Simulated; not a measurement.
**CsPbCl3 (model cell, started as cubic perovskite with Pb in the octahedra): following an unstable mode**

Wanted: the energy along a soft mode of CsPbCl3 (model cell, started as cubic perovskite with Pb in the octahedra) and the structure at the end.

Program: an electronic-structure code. Level of theory: DFT PBEsol, scalar-relativistic, plane waves, PAW; PAW set soft_1. Results are calculated unless marked as measured.

## (1) The structure

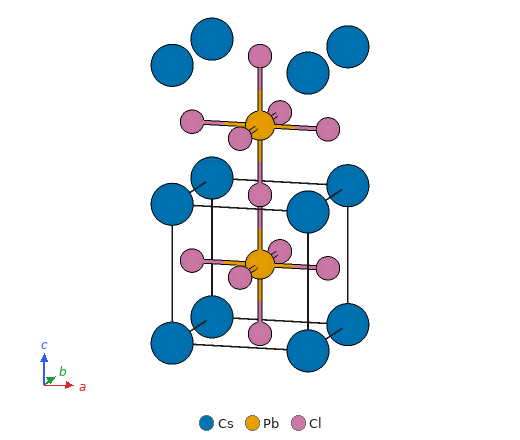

Start, viewed slightly off an axis; caesium blue, lead orange, chlorine pink. 1×1×2 cells are drawn. Some periodic images of atoms are drawn too.

## (2) Phonons on a q mesh

The cell comes from relaxations at this level that are not shown. Stability and thermal properties need the whole zone. Linear response on a 2×2×2 q mesh gives force constants as far as a supercell of that size would, and the tensors from the zone-centre run are typed in so that the long-range dipole term is interpolated apart.

Contents of input.yaml:

```yaml
crystal:
  lattice:
    - [5.6180085334, 0.0, 0.0]
    - [0.0, 5.6180085334, 0.0]
    - [0.0, 0.0, 5.6180085334]
  atoms:
    - { symbol: Cs, position: [0.0, 0.0, 0.0] }
    - { symbol: Pb, position: [0.5, 0.5, 0.5] }
    - { symbol: Cl, position: [0.5, 0.5, 0.0] }
    - { symbol: Cl, position: [0.5, 0.0, 0.5] }
    - { symbol: Cl, position: [0.0, 0.5, 0.5] }
kpoints:
  mp_grid: { grid: [8, 8, 8] }
hamiltonian:
  xc: pbesol
  pseudopotentials: { kind: paw, paw: { folder: soft_1 }, xc_functional: pbe }
scf:
  occupations: { method: fixed }
output:
  eigenvalues: true
phonons:
  method: dfpt
  qmesh: [2, 2, 2]
  temperatures: { t_max: 1000, t_step: 50 }
  qpath:
    path:
      - [[0.0, 0.0, 0.0], [0.0, 0.5, 0.0], [0.5, 0.5, 0.0], [0.0, 0.0, 0.0], [0.5, 0.5, 0.5], [0.0, 0.5, 0.0]]
      - [[0.5, 0.5, 0.5], [0.5, 0.5, 0.0]]
    npoints: 10
  non_analytic_term:
    high_frequency_dielectric_tensor: [[4.0408, 0.0, 0.0], [0.0, 4.0408, 0.0], [0.0, 0.0, 4.0408]]
    born_effective_charges:
      - { species: Cs, tensor: [[1.3223, 0.0, 0.0], [0.0, 1.3223, 0.0], [0.0, 0.0, 1.3223]] }
      - { species: Pb, tensor: [[3.9499, 0.0, 0.0], [0.0, 3.9499, 0.0], [0.0, 0.0, 3.9499]] }
      - { species: Cl, tensor: [[-0.7258, 0.0, 0.0], [0.0, -0.7258, 0.0], [0.0, 0.0, -3.8207]] }
      - { species: Cl, tensor: [[-0.7258, 0.0, 0.0], [0.0, -3.8207, 0.0], [0.0, 0.0, -0.7258]] }
      - { species: Cl, tensor: [[-3.8207, 0.0, 0.0], [0.0, -0.7258, 0.0], [0.0, 0.0, -0.7258]] }
    source: "zone-centre run at this cell"
```

The run is started by

```bash
$ dft run input.yaml --threads 4 --pin off --max-ram 16384MiB --backend cpu --events-out ev --progress --plain --runs-dir out
```

Numbers of over 12 decimals in the logs are rounded to 6 here.

What it wrote:

```text
Engine: dft, aarch64-unknown-linux-gnu
Pseudopotentials: kind: paw
Pseudopotential: Cs, paw, valence charge 9, recommended cutoff 420 eV (normal), soft_1/Cs.paw
Pseudopotential: Pb, paw, valence charge 14, recommended cutoff 420 eV (normal), soft_1/Pb.paw
Pseudopotential: Cl, paw, valence charge 7, recommended cutoff 420 eV (normal), soft_1/Cl.paw
Functional definition: PBEsol
  exchange = pbesol_x
  correlation = pbesol_c
Crystal: 5 atoms, lattice volume = 177.316 Å³
Basis set: ecut = 420 eV, 3431 PW (Γ), exchange–correlation on 80×80×80 points (8 copies of the dense FFT grid, shifted against one another)
Bands: 27, of which v1, the nominal top of the filled ones, is band 22 counted from 1 (21 counted from 0)
Symmetry: 48 space group operations
k-points: 35 of 512
Non-local potential: Cs, projectors of the file, l = 0: 3, l = 1: 2, l = 2: 2, l = 3: 2
Non-local potential: Pb, projectors of the file, l = 0: 2, l = 1: 2, l = 2: 2, l = 3: 1
Non-local potential: Cl, projectors of the file, l = 0: 2, l = 1: 2, l = 2: 1
PAW form: soft (Blöchl's): semilocal exchange-correlation on the pseudo side does not see the compensation charge
PAW frozen core: Cs, regenerated for the run's functional, and the local potential with it (the file was generated under x = pbe(κ = 0.804, μ = 0.219515), c = pbe(β = 0.066725))
PAW frozen core: Pb, regenerated for the run's functional, and the local potential with it (the file was generated under x = pbe(κ = 0.804, μ = 0.219515), c = pbe(β = 0.066725))
PAW frozen core: Cl, regenerated for the run's functional, and the local potential with it (the file was generated under x = pbe(κ = 0.804, μ = 0.219515), c = pbe(β = 0.066725))
PAW one-centre angular grid: Cs, 194 points (default); XC on 64 Gauss nodes
PAW one-centre angular grid: Pb, 590 points (default); XC on 64 Gauss nodes
PAW one-centre angular grid: Cl, 110 points (default); XC on 64 Gauss nodes
Initial density: superposition of atomic densities (chi_scale 0.1, normalization cell, long waves kept (reshape's long-wave potential 0.01 eV rms))
Initial wavefunctions: pseudopotential atomic-orbital guess
Functional: x = pbesol(κ = 0.804, μ = 0.123457), c = pbesol(β = 0.046)
SCF iter   1: F=—  HF=-20534.057177 eV  |F-HF|=—  |Δ(HF+E_count)|=         —  Δρ=2.39e-2  dr2=2.20e0  ethr=3.10e-3  ⟨swp⟩=5.0  Hψ=3962  notcnv=0  defer=61
preconditioner: auto → Resta (q_TF=auto, 2.163 Å⁻¹)  ε∞=3.0  [insulator: Δε(μ)=1.494 eV  Ē_g=12.631 eV  n_scr=26 (ndim 8)  ℏωp=18.1 eV  f_vac=0.014  ε∞_Penn≈3.0]
SCF iter   2: F=—  HF=-20533.316875 eV  |F-HF|=—  |Δ(HF+E_count)|=   7.40e-1  Δρ=1.08e-2  dr2=6.67e-1  ethr=3.10e-3  ⟨swp⟩=3.6  Hψ=2169  notcnv=0  defer=73
SCF iter   3: F=—  HF=-20532.999035 eV  |F-HF|=—  |Δ(HF+E_count)|=   3.18e-1  Δρ=3.19e-3  dr2=5.25e-2  ethr=1.52e-3  ⟨swp⟩=3.7  Hψ=2167  notcnv=0  defer=94
SCF iter   4: F=—  HF=-20532.980830 eV  |F-HF|=—  |Δ(HF+E_count)|=   1.82e-2  Δρ=1.16e-3  dr2=3.28e-3  ethr=1.19e-4  ⟨swp⟩=3.0  Hψ=1786  notcnv=0  defer=96
SCF iter   5: F=—  HF=-20532.982002 eV  |F-HF|=—  |Δ(HF+E_count)|=   1.17e-3  Δρ=1.95e-4  dr2=7.22e-5  ethr=7.46e-6  ⟨swp⟩=2.9  Hψ=1551  notcnv=0  defer=102
SCF iter   6: F=—  HF=-20532.982110 eV  |F-HF|=—  |Δ(HF+E_count)|=   1.08e-4  Δρ=2.58e-5  dr2=1.23e-6  ethr=1.64e-7  ⟨swp⟩=2.0  Hψ=1698  notcnv=0  defer=102
SCF iter   7: F=—  HF=-20532.982116 eV  |F-HF|=—  |Δ(HF+E_count)|=   6.07e-6  Δρ=7.04e-6  dr2=6.40e-8  ethr=2.80e-9  ⟨swp⟩=2.0  Hψ=1676  notcnv=0  defer=94
SCF iter   8: F=—  HF=-20532.982116 eV  |F-HF|=—  |Δ(HF+E_count)|=   3.37e-8  Δρ=1.34e-6  dr2=2.78e-9  ethr=1.46e-10  ⟨swp⟩=2.0  Hψ=1645  notcnv=0  defer=94
SCF iter   9: F=—  HF=-20532.982116 eV  |F-HF|=—  |Δ(HF+E_count)|=   2.20e-9  Δρ=2.31e-7  dr2=9.68e-11  ethr=6.32e-12  ⟨swp⟩=2.0  Hψ=1645  notcnv=0  defer=94
SCF iter  10: F=-20532.982116 eV  HF=-20532.982116 eV  |F-HF|=1.09e-11  |Δ(HF+E_count)|=  2.18e-10  Δρ=4.09e-8  dr2=5.08e-12  ethr=1.00e-12  ⟨swp⟩=16.4  Hψ=7232  notcnv=0
SCF 1 converged in 10 iterations: F = -20532.982116 eV  dr2 = 5.08e-12
  greatest PAW one-centre occupation: 0.982 electrons in one spin orbital (limit 2), on the Pb atom at site 1 (counted from 0), in its partial waves of l = 2
NSCF: frozen V_eff on 35 k-points
NSCF: frozen V_eff on 125 k-points
DFPT response loops at q = (0, 0, 0) (fractional): preconditioner auto → Resta (q_TF=auto, 2.163 Å⁻¹)  ε∞=5.7 (no band partly filled); β = 1.00, the filter's whole step (`scf.mixing.beta` (0.50) is not read by the response loops at its default; to damp them type it under 1.00, their step now; it binds the ground state too); Broyden in place of MSR1
NSCF: frozen V_eff on 250 k-points
DFPT response loops at q = (0, 0, -0.5) (fractional): mixed as the last ones told, above
NSCF: frozen V_eff on 250 k-points
DFPT response loops at q = (0, -0.5, -0.5) (fractional): mixed as the last ones told, above
NSCF: frozen V_eff on 250 k-points
DFPT response loops at q = (-0.5, -0.5, -0.5) (fractional): mixed as the last ones told, above
SCF converged after 10 iterations
Free energy (F): -20532.982116 eV
Harris-Foulkes:  -20532.982116 eV  (|F-HF|=1.09e-11)
Internal energy: -20532.982116 eV  (E = F + TS)
E sigma→0 (E₀):  -20532.982116 eV
Fermi energy:    3.945302 eV
--- Per-component energies (eV) ---
  E_band       = -238.535051
  E_kinetic    = 892.681841
  E_local      = -2616.653482  (includes V_loc(G=0)·N_el)
  E_nonlocal   = 426.044347
  E_hartree    = 983.169164
  E_xc         = -702.554641
  E_vxc        = -624.683971  (∫ρ·V_xc dr)
  E_paw        = -17141.423365  (= ΣΔE_a)
  E_vpaw       = -282.262405  (= ΣTr[D̂ρ^β])
  E_aug_tail   = 0.000327  (compensation charges beyond the density's cutoff)
  E_ewald      = -2374.687937
  E_core_change = 0.441631  (= ΣΔE_core)
  E_smearing   = -0.000000  (= −TS)
  E_closure    = 0.000000  (closes the sum)
  Σ components = -20532.982116   (vs F -20532.982116, Δ=0.00e0)
--- Band table (eV; the first three rows and the last of 35) ---
  k-point 0: bands = [... 18 lower, 1.3664, 1.4719, 1.4719, 1.4719, 7.1954, 8.2031, 8.2031, 9.0891, ... 1 higher]
  k-point 1: bands = [... 18 lower, 1.3516, 1.4558, 1.4558, 1.4698, 7.3457, 8.3071, 8.3154, 9.1366, ... 1 higher]
  k-point 2: bands = [... 18 lower, 1.3156, 1.4170, 1.4170, 1.5569, 7.7025, 8.5096, 8.6113, 8.7342, ... 1 higher]
  k-point 34: bands = [... 18 lower, 1.7969, 1.7969, 1.7969, 3.9453, 5.7875, 5.7875, 5.7875, 8.9618, ... 1 higher]
--- Phonons (Γ-DFPT): 4 representative perturbations + reference (Σ response iterations 15) ---
  ASR residual: 5.114e-5 → 0.000e0 eV/Å²; symmetrization residual: 3.862e-5 eV/Å²
  ASR residual per site (eV/Å²): 2.04e-5 4.84e-6 5.11e-5 5.11e-5 5.11e-5
  Γ frequencies (cm⁻¹): -21.53 -21.53 -21.53 0.00 0.00 0.00 20.32 20.32 20.32 51.77 51.77 51.77 136.27 136.27 136.27
--- Phonons (arbitrary-q DFPT): 4 irreducible q on the 2×2×2 mesh ---
  q = [0.0000, 0.0000, 0.0000] (star 1, of the zone-centre solve; hermiticity 3.14e-5, symmetrization 2.83e-12): -21.53 -21.53 -21.53 -0.00 -0.00 -0.00 20.32 20.32 20.32 51.77 51.77 51.77 136.27 136.27 136.27
  q = [0.0000, 0.0000, -0.5000] (star 3, 9 solved perturbations in 975 linear systems a pass and spin channel, the states on 125 of 512 k-point pairs; hermiticity 7.27e-6, symmetrization 2.16e-12): -13.29 -13.29 10.52 10.52 35.23 38.61 42.94 42.94 43.82 43.82 52.10 110.91 136.48 136.48 248.14
  q = [0.0000, -0.5000, -0.5000] (star 3, 9 solved perturbations in 975 linear systems a pass and spin channel, the states on 125 of 512 k-point pairs; hermiticity 5.61e-6, symmetrization 1.89e-13): -47.54 -20.58 -20.58 7.88 34.67 41.34 41.34 45.25 45.25 87.55 102.63 102.63 136.57 220.88 256.91
  q = [-0.5000, -0.5000, -0.5000] (star 1, 4 solved perturbations in 350 linear systems a pass and spin channel, the states on 125 of 512 k-point pairs; hermiticity 7.16e-7, symmetrization 1.50e-11): -47.99 -47.99 -47.99 -11.66 -11.66 -11.66 80.88 80.88 80.88 98.51 98.51 98.51 220.60 220.60 262.90
  sum rule: each row above includes the acoustic sum rule's correction from the zone centre's row sums; it moved no ω² by more than (0.63 cm⁻¹)²
  mesh force constants: q→R imaginary residual 6.57e-18; ASR residual 5.114e-5 → 0.000e0 eV/Å²; symmetrization residual 7.994e-15 eV/Å²
  interpolated dispersion: 63 rows × 15 modes
  density of states and harmonic sums: on the 12×12×12 q-mesh, interpolated from the force constants of a 2×2×2 supercell (with the dipole–dipole term of supplied tensors)
  largest difference from the sums on the solved wave vectors: F 3.48e-2 eV, S 3.65e-5 and C_V 1.56e-5 eV/K
  zero-point energy: 0.064406 eV/cell   skipped modes (ω ≤ 0): 289, of them read as no rigid motion or as one in doubt: 286 (3.394e0 modes/cell left out, lowest -47.99 cm⁻¹)   left out of the sums: 2.26e-1 of the cell's modes: C_V's classical limit lies that fraction below 3 k_B per atom; for a crystal, a wire or a layer, F and S can be off by more, and a phonons.interpolated_qmesh denser along its periods is the remedy for the sampling
```

Wall time 6.8 min (4 threads of Arm Neoverse V1, shared host); peak memory 1.9 GiB; 27 min of CPU time.

The column dr2 measures how far the density is from self-consistency, as an energy; F and HF (Harris–Foulkes) agree once it is small.

Numbers from this step:

| Quantity | Value |
| --- | --- |
| gap on the k-mesh | 1.842 eV |
| volume per atom | 35.46 Å³ |
| sum-rule residual before enforcement | 5.11e-5 eV/Å² |
| lowest frequency on the path | -47.99 cm⁻¹ |
| point group | m-3m |
| highest frequency on the path or at a solved wavevector | 262.9 cm⁻¹ |
| highest optical mode at the zone centre (no LO-TO term) | 136.3 cm⁻¹ |
| lowest optical zone-centre mode | -21.53 cm⁻¹ |
| lowest mode on the q mesh (acoustic modes at Γ apart) | -47.99 cm⁻¹ |

Frequencies (cm⁻¹) solved at each irreducible wavevector; negative means imaginary. Frequencies by wavevector, by row:

```csv
q in reciprocal lattice units,star,mode 1,mode 2,mode 3,mode 4,mode 13,mode 14,mode 15
0 0 0,1,-21.5,-21.5,-21.5,0,136.3,136.3,136.3
0 0 -0.5,3,-13.3,-13.3,10.5,10.5,136.5,136.5,248.1
0 -0.5 -0.5,3,-47.5,-20.6,-20.6,7.9,136.6,220.9,256.9
-0.5 -0.5 -0.5,1,-48,-48,-48,-11.7,220.6,220.6,262.9
```

Interpolated from a 2×2×2 q mesh, with the LO-TO term (at Γ the limit along the path; where Γ stands inside the path, tables give the limit on arrival). Phonon branches along the path, in cm⁻¹:

```csv
point,branch 1,branch 2,branch 3,branch 4,branch 12,branch 13,branch 14,branch 15
Γ,-22,-22,0,0,56,136,136,232
X,-13,-13,10,10,111,136,136,248
M,-48,-21,-21,8,103,137,221,257
Γ,-22,-22,0,0,56,136,136,232
R,-48,-48,-48,-12,98,221,221,263
X,-13,-13,10,10,111,136,136,248
jump to R,-48,-48,-48,-12,98,221,221,263
M,-48,-21,-21,8,103,137,221,257
```

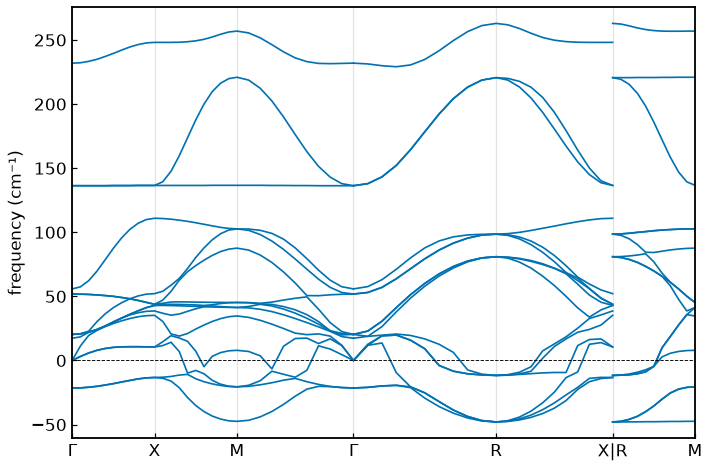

Phonon branches along the path.

Symmetry leaves 4 wavevectors to solve. The lowest mode among them, the acoustic zeros apart, lies at q = (-0.5, -0.5, -0.5) and is imaginary, 48.0i cm⁻¹, so the energy falls along it.

## (3) The mode frozen in, largest atomic shift 0 Å

The mode followed lies at q = (-0.5, -0.5, -0.5) with frequency 48.0i cm⁻¹ and is 3-fold degenerate, the softest among the wavevectors solved. At small amplitude the distorted cell has space group no. 140 by a symmetry search on the positions. The undistorted cell that holds it gives the zero of energy on the same k mesh.

System of this step: CsPbCl3 (model cell, started as cubic perovskite with Pb in the octahedra). It takes space group Pm-3m (No. 221, cubic). Conventional cell: a = 5.618 Å, b = 5.618 Å, c = 5.618 Å, α = 90.00°, β = 90.00°, γ = 90.00°. Nearest to Cs lie 12 Cl at 3.97 Å. Pb has 6 Cl at 2.81 Å nearest. Nearest to Cl lie 2 Pb at 2.81 Å and 4 Cs at 3.97 Å. Farther neighbours and most contacts between anions are not listed.

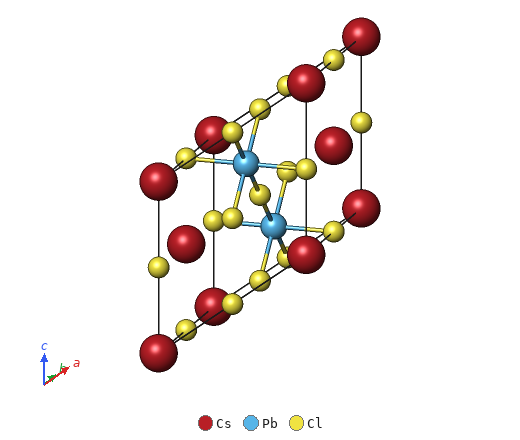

The cell of this step (caesium red, lead blue, chlorine yellow). Some periodic images of atoms are drawn too.

Contents of input.yaml:

```yaml
crystal:
  lattice:
    - [5.6180085334, 5.6180085334, 0.0]
    - [5.6180085334, 0.0, 5.6180085334]
    - [5.6180085334, 0.0, -5.6180085334]
  atoms:
    - { symbol: Cs, position: [0.0, 0.0, 0.0] }
    - { symbol: Cs, position: [0.0, 0.5, 0.5] }
    - { symbol: Pb, position: [0.5, 0.25, 0.75] }
    - { symbol: Pb, position: [0.5, 0.75, 0.25] }
    - { symbol: Cl, position: [0.5, 0.0, 1.0] }
    - { symbol: Cl, position: [0.5, 0.5, 0.5] }
    - { symbol: Cl, position: [0.0, 0.0, 0.5] }
    - { symbol: Cl, position: [0.0, 0.5, 0.0] }
    - { symbol: Cl, position: [0.5, 0.0, 0.5] }
    - { symbol: Cl, position: [0.5, 0.5, 0.0] }
kpoints:
  mp_grid: { grid: [6, 6, 6] }
hamiltonian:
  xc: pbesol
  pseudopotentials: { kind: paw, paw: { folder: soft_1 }, xc_functional: pbe }
scf:
  occupations: { method: gaussian, width: 0.02 }
output:
  forces: true
  stress: true
  eigenvalues: true
```

What it wrote:

```text
[...]
Crystal: 10 atoms, lattice volume = 354.631 Å³
Basis set: ecut = 420 eV, 6879 PW (Γ), exchange–correlation on 108×108×108 points (8 copies of the dense FFT grid, shifted against one another)
Bands: 54, of which v1, the nominal top of the filled ones, is band 44 counted from 1 (43 counted from 0)
Symmetry: 96 space group operations
[...]
k-points: 16 of 216
[...]
k-point 0: bands = [... 40 lower, 1.7968, 1.7968, 1.7968, 3.9452, 5.7875, 5.7875, 5.7875, 7.1953, ... 4 higher]
  k-point 1: bands = [... 40 lower, 1.7371, 1.7371, 1.7654, 3.4905, 6.0884, 6.0884, 6.2307, 7.3919, ... 4 higher]
  k-point 2: bands = [... 40 lower, 1.6388, 1.6388, 1.6817, 2.6524, 6.8373, 6.8373, 7.0594, 7.8404, ... 4 higher]
  k-point 15: bands = [... 40 lower, 1.4907, 1.7009, 2.3710, 2.7332, 6.5029, 6.7560, 7.2278, 8.5928, ... 4 higher]
[key lines of the parts left out:]
SCF converged after 8 iterations
Free energy (F): -41065.964600 eV
Fermi energy:    4.866254 eV
P = ⅓ Tr σ = -0.0013 GPa (-0.013 kbar)
```

The job ended after 7.5 s (4 threads; peak memory 0.91 GiB).

Numbers from this step:

- pressure: -0.001303 GPa
- energy from the undistorted cell: 0 meV/atom

At this level the gap is 1.84 eV on the k-mesh of the self-consistent run, which can miss the band edges.

## (4) The mode frozen in, largest atomic shift 0.6 Å

The atoms are moved along the unstable eigenvector, the largest shift by 0.6 Å, with the cell fixed.

input.yaml, the sections that differ from step 3:

```yaml
crystal:
  lattice:
    - [5.6180085334, 5.6180085334, 0.0]
    - [5.6180085334, 0.0, 5.6180085334]
    - [5.6180085334, 0.0, -5.6180085334]
  atoms:
    - { symbol: Cs, position: [0.0, 0.0, 0.0] }
    - { symbol: Cs, position: [0.0, 0.5, 0.5] }
    - { symbol: Pb, position: [0.5, 0.25, 0.75] }
    - { symbol: Pb, position: [0.5, 0.75, 0.25] }
    - { symbol: Cl, position: [0.5, -0.0533997053, 0.9466002947] }
    - { symbol: Cl, position: [0.5, 0.5533997053, 0.5533997053] }
    - { symbol: Cl, position: [0.0, 0.0, 0.5] }
    - { symbol: Cl, position: [0.0, 0.5, 0.0] }
    - { symbol: Cl, position: [0.5, 0.0533997053, 0.4466002947] }
    - { symbol: Cl, position: [0.5, 0.4466002947, 0.0533997053] }
# kpoints, hamiltonian, scf, output: as in step 3
```

What it wrote:

```text
[...]
Crystal: 10 atoms, lattice volume = 354.631 Å³
Basis set: ecut = 420 eV, 6879 PW (Γ), exchange–correlation on 108×108×108 points (8 copies of the dense FFT grid, shifted against one another)
Bands: 54, of which v1, the nominal top of the filled ones, is band 44 counted from 1 (43 counted from 0)
Symmetry: 16 space group operations
[...]
k-points: 30 of 216
[...]
k-point 0: bands = [... 40 lower, 1.6503, 1.6714, 1.6714, 3.5304, 5.7411, 5.7628, 5.7628, 7.3560, ... 4 higher]
  k-point 1: bands = [... 40 lower, 1.6288, 1.6440, 1.6933, 3.1760, 5.9860, 6.0154, 6.1120, 7.5417, ... 4 higher]
  k-point 2: bands = [... 40 lower, 1.5608, 1.5783, 1.7387, 2.4878, 6.5778, 6.6692, 6.8627, 7.8916, ... 4 higher]
  k-point 29: bands = [... 40 lower, 1.4517, 1.6372, 2.2848, 2.7318, 6.2262, 6.2262, 6.6223, 8.5313, ... 4 higher]
[key lines of the parts left out:]
SCF converged after 8 iterations
Free energy (F): -41066.067848 eV
Fermi energy:    4.635763 eV
P = ⅓ Tr σ = -0.4827 GPa (-4.827 kbar)
```

Elapsed: 12 s, on 4 threads; peak memory 1 GiB; 48 s of CPU time.

Numbers from this step:

| Item | Value |
| --- | --- |
| pressure | -0.4827 GPa |
| gap on the k-mesh | 2.211 eV |
| energy from the undistorted cell | -10.32 meV/atom |

The energy, extrapolated to zero smearing, is -10.32 meV/atom against the undistorted cell.

The run ends at a pressure of -0.48 GPa, with forces up to 0.0015 eV/Å.

## (5) Energy along the mode, all amplitudes (two of the runs are shown above)

An imaginary frequency means negative curvature, so the energy should fall and then rise again as anharmonic terms take over.

This step gave:

| Quantity | Value |
| --- | --- |
| depth at the lowest point sampled | 10.32 meV/atom |
| largest atomic shift at that point | 0.6 Å |

The energy from the parent by largest atomic shift:

```csv
largest atomic shift (Å),energy from the parent (meV/atom)
0.000,0
0.040,-0.096
0.080,-0.38
0.140,-1.14
0.220,-2.69
0.320,-5.18
0.450,-8.47
0.600,-10.3
```

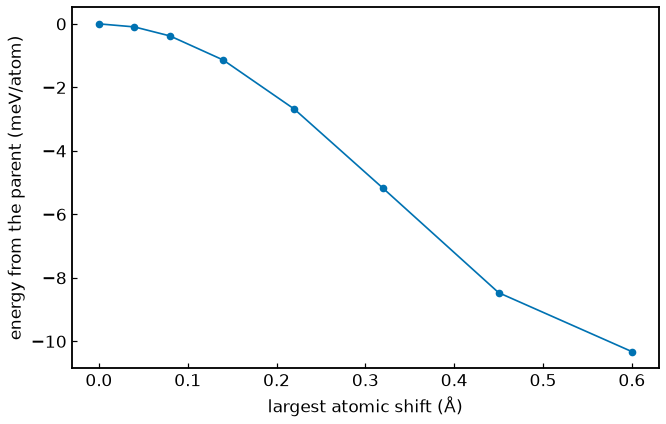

Energy from the parent against largest atomic shift.

Displacement at unit largest shift by atom:

```csv
atom,x (Å),y (Å),z (Å),size
Cs1,0.00,0.00,0.00,0.00
Cs2,0.00,0.00,0.00,0.00
Pb3,0.00,0.00,0.00,0.00
Pb4,0.00,0.00,0.00,0.00
Cl5,-1.00,0.00,0.00,1.00
Cl6,1.00,0.00,0.00,1.00
Cl7,0.00,0.00,0.00,0.00
Cl8,0.00,0.00,0.00,0.00
Cl9,0.00,0.00,1.00,1.00
Cl10,0.00,0.00,-1.00,1.00
```

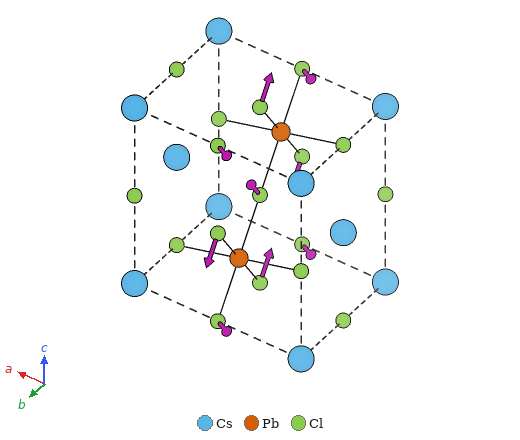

Displacement at unit largest shift as arrows, the longest 1 Å. Some periodic images of atoms are drawn too.

The lowest of the steps tried is the last one, at 0.6 Å, 10.3 meV/atom below the parent; the bottom of the well need not coincide with a step.

(Part 1 of 3 ends here.)

[Logs are printed without paths, hosts, clocks, repeated set-up lines and the standing remarks that a program may print on its own settings, such as how far it seeks lower states.]

[Hosts, paths, dates, database ids (printed as entryN), source tags and the programs' standing remarks are cut or masked in the printed files.]
